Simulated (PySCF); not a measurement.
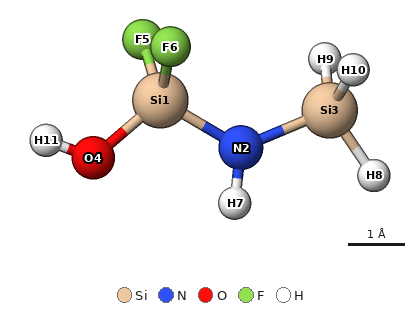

Figure 1. The starting structure (ball-and-stick view, seen at a tilt; atoms are numbered from 1 in the order of the input). Bond lengths as drawn: F–Si 1.59 to 1.63 Å, H–N 1.00 Å, H–O 0.92 Å, H–Si 1.44 to 1.48 Å, N–Si 1.71 to 1.75 Å and O–Si 1.60 Å.

**Geometry relaxation, with input and output: Si₂NH₅OF₂**

System: Si₂NH₅OF₂, SMILES O[Si](F)(F)N[SiH3].
Method: PBE0-D3(BJ)/def2-SVP geometry optimisation, gas phase (PySCF 2.14.0).

What the program printed
```
step   0  E = -910.86112768  max force = 0.046216
step   1  E = -910.86775986  max force = 0.008157
step   2  E = -910.86803032  max force = 0.001932
step   3  E = -910.86806185  max force = 0.000377
step   4  E = -910.86806863  max force = 0.000431
optimisation converged
```

Trajectory as extended XYZ (Å, eV, eV/Å), 5 frames, from step=0 to step=4
```
11
Properties=species:S:1:pos:R:3:forces:R:3 step=0 energy=-24785.79376
Si    1.1453    0.1642    0.3340   -1.3371   1.0972  -0.8669
N    -0.2482   -0.4743   -0.4299    0.7462   0.5678   0.6666
Si   -1.9100    0.0564   -0.2427    1.1891  -0.1817   0.5804
O     2.4506   -0.6194   -0.1666   -1.5483  -1.1667  -1.2326
F     1.0053    0.1769    1.9135   -0.0475  -0.2582   1.0617
F     1.2818    1.7621    0.0570    0.0234  -0.3758  -0.1230
H    -0.0542   -1.2285   -1.0635   -0.0018  -0.4050  -0.3672
H    -2.6312   -0.8547   -1.0903   -0.8294  -0.5434  -0.5418
H    -2.2687   -0.0526    1.1939   -0.2791   0.0228   0.0895
H    -2.0131    1.4442   -0.6720   -0.2920   0.6634  -0.2004
H     3.2751   -0.4029    0.1769    2.3765   0.5796   0.9338
11
Properties=species:S:1:pos:R:3:forces:R:3 step=1 energy=-24785.97423
Si    1.1443    0.1880    0.3692    0.1086  -0.4194   0.1491
N    -0.2242   -0.4603   -0.3901   -0.1733   0.0363  -0.0518
Si   -1.9042    0.0244   -0.2550   -0.0434   0.1049   0.0918
O     2.4440   -0.6583   -0.1428    0.0198  -0.0128  -0.0619
F     1.0314    0.1014    1.9786   -0.0222   0.1526  -0.1572
F     1.3227    1.7545    0.0674   -0.0161   0.1932   0.0697
H    -0.0337   -1.2285   -1.0288    0.0446   0.0413   0.0453
H    -2.7171   -0.8873   -1.1041    0.0300  -0.0842  -0.0594
H    -2.3838   -0.0647    1.1589    0.0428  -0.0005  -0.0357
H    -2.1162    1.4309   -0.7164    0.0339  -0.0244   0.0040
H     3.3125   -0.4394    0.2055   -0.0247   0.0130   0.0061
11
Properties=species:S:1:pos:R:3:forces:R:3 step=2 energy=-24785.98159
Si    1.1534    0.1828    0.3783   -0.0198  -0.0993   0.0775
N    -0.2330   -0.4388   -0.3725    0.0043  -0.0163  -0.0341
Si   -1.9173    0.0283   -0.2590   -0.0071   0.0500   0.0343
O     2.4401   -0.6708   -0.1550   -0.0396  -0.0164  -0.0345
F     1.0499    0.1142    1.9861    0.0025   0.0278  -0.0383
F     1.3413    1.7553    0.0934    0.0127   0.0790   0.0112
H    -0.0377   -1.2060   -1.0091    0.0236  -0.0203  -0.0145
H    -2.6894   -0.9110   -1.1223    0.0194  -0.0148  -0.0075
H    -2.4088   -0.0643    1.1478    0.0019   0.0022  -0.0026
H    -2.1353    1.4284   -0.7317    0.0016  -0.0063  -0.0025
H     3.3125   -0.4573    0.1862    0.0005   0.0143   0.0110
11
Properties=species:S:1:pos:R:3:forces:R:3 step=3 energy=-24785.98244
Si    1.1488    0.1781    0.3823   -0.0084   0.0051   0.0104
N    -0.2325   -0.4432   -0.3768    0.0190  -0.0022  -0.0063
Si   -1.9135    0.0334   -0.2604   -0.0140  -0.0126  -0.0194
O     2.4350   -0.6719   -0.1567   -0.0036  -0.0134  -0.0086
F     1.0420    0.1106    1.9886    0.0025  -0.0072   0.0036
F     1.3356    1.7549    0.1072    0.0020   0.0017   0.0045
H    -0.0347   -1.2108   -1.0132    0.0027   0.0080   0.0034
H    -2.6807   -0.9117   -1.1228   -0.0054   0.0076   0.0060
H    -2.4036   -0.0544    1.1467   -0.0003   0.0052   0.0037
H    -2.1268    1.4316   -0.7388   -0.0027   0.0018  -0.0023
H     3.3061   -0.4557    0.1861    0.0082   0.0060   0.0049
11
Properties=species:S:1:pos:R:3:forces:R:3 step=4 energy=-24785.98263
Si    1.1486    0.1760    0.3865   -0.0104   0.0222  -0.0002
N    -0.2319   -0.4416   -0.3769    0.0005   0.0048  -0.0002
Si   -1.9138    0.0353   -0.2649    0.0024  -0.0093  -0.0112
O     2.4340   -0.6725   -0.1571    0.0069  -0.0080  -0.0001
F     1.0418    0.1019    1.9924    0.0028  -0.0118   0.0076
F     1.3370    1.7545    0.1194   -0.0024  -0.0144   0.0044
H    -0.0323   -1.2088   -1.0130    0.0014   0.0047  -0.0019
H    -2.6810   -0.9130   -1.1235   -0.0035   0.0045   0.0038
H    -2.4049   -0.0459    1.1423    0.0019   0.0042   0.0009
H    -2.1271    1.4316   -0.7492   -0.0022   0.0012  -0.0041
H     3.3052   -0.4567    0.1863    0.0026   0.0019   0.0010
```

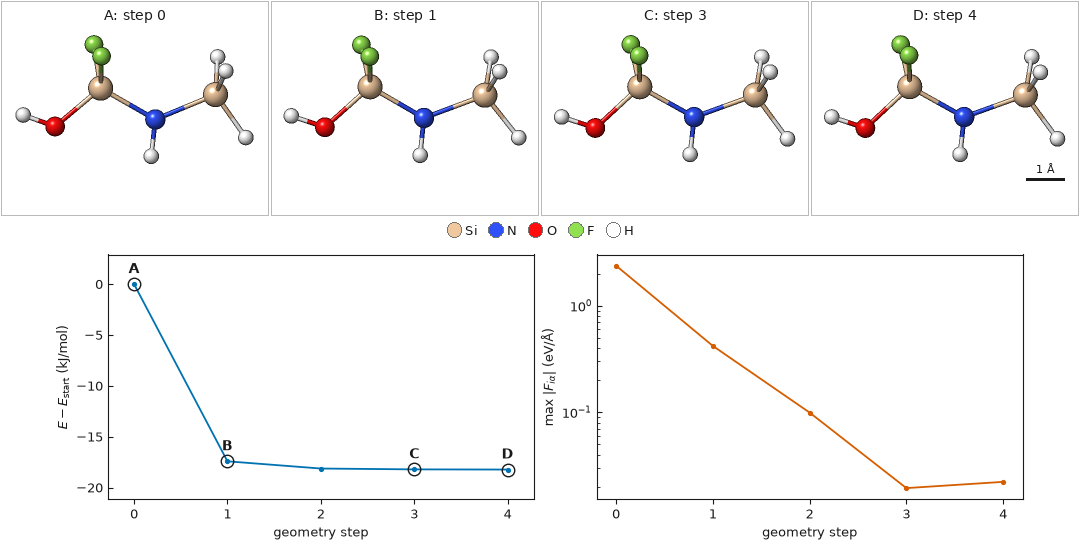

Figure 2. Frames of the relaxation (ball-and-stick view, seen on its broad side) above the curves, on which the letters mark them (steps are counted from 0).

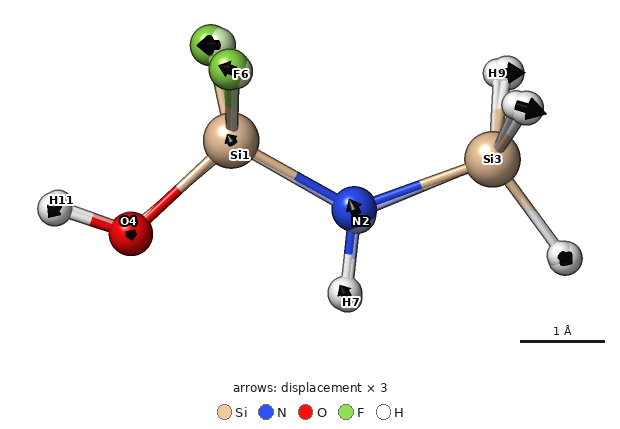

Figure 3. Start (faint) and end (solid) with the displacements as black arrows, magnified 3 times (ball-and-stick view, seen on its broad side). The two geometries are laid on each other by the best rigid fit. The largest move after the best rigid fit is that of H10, 0.13 Å. By element the largest moves are H 0.13 Å, F 0.10 Å, N 0.07 Å, Si 0.05 Å, O 0.04 Å. Distances before and after: Si3–H8 1.438 → 1.492 Å, O4–H11 0.919 → 0.961 Å, Si3–H10 1.456 → 1.493 Å, Si1–O4 1.603 → 1.633 Å. Among the angles that change: H8–Si3–H9 113.7° → 109.8°, N2–Si3–H8 102.7° → 106.5°, H8–Si3–H10 113.2° → 109.5°. The energy falls by 18.2 kJ/mol in 4 geometry steps. Largest force component: 2.4 eV/Å at the start, 0.022 eV/Å at the end. (Atoms are counted from 1 in the order of the input.)

The run was set up as follows.

Input file
```
{"job": {"xc": "PBE0", "basis": "def2-SVP", "d3": "d3bj", "grid": 2, "kind": "geom", "shake": 0.01}, "charge": 0, "multiplicity": 1}
Si     1.145292     0.164229     0.333982
N     -0.248192    -0.474283    -0.429856
Si    -1.909962     0.056434    -0.242653
O      2.450603    -0.619399    -0.166604
F      1.005298     0.176928     1.913462
F      1.281770     1.762104     0.057053
H     -0.054247    -1.228464    -1.063473
H     -2.631190    -0.854690    -1.090336
H     -2.268654    -0.052557     1.193871
H     -2.013108     1.444145    -0.672034
H      3.275078    -0.402948     0.176887
```

The first line tells a small driver script what to run in PySCF; the rest is the geometry in Å.

Launched with:
```bash
OMP_NUM_THREADS=1 python <driver script> task.json out
```

Results in brief

| quantity | value |
| --- | --- |
| outcome | converged |
| total energy | −910.868069 hartree |
| dipole moment | 1.82 D |
| point group | C1 |
| hardware | 1 CPU thread, shared host |
| wall time | 53 s |
| peak memory | 0.61 GiB |

Hardware used: one thread of Arm Neoverse N1. The machine was shared with other jobs.
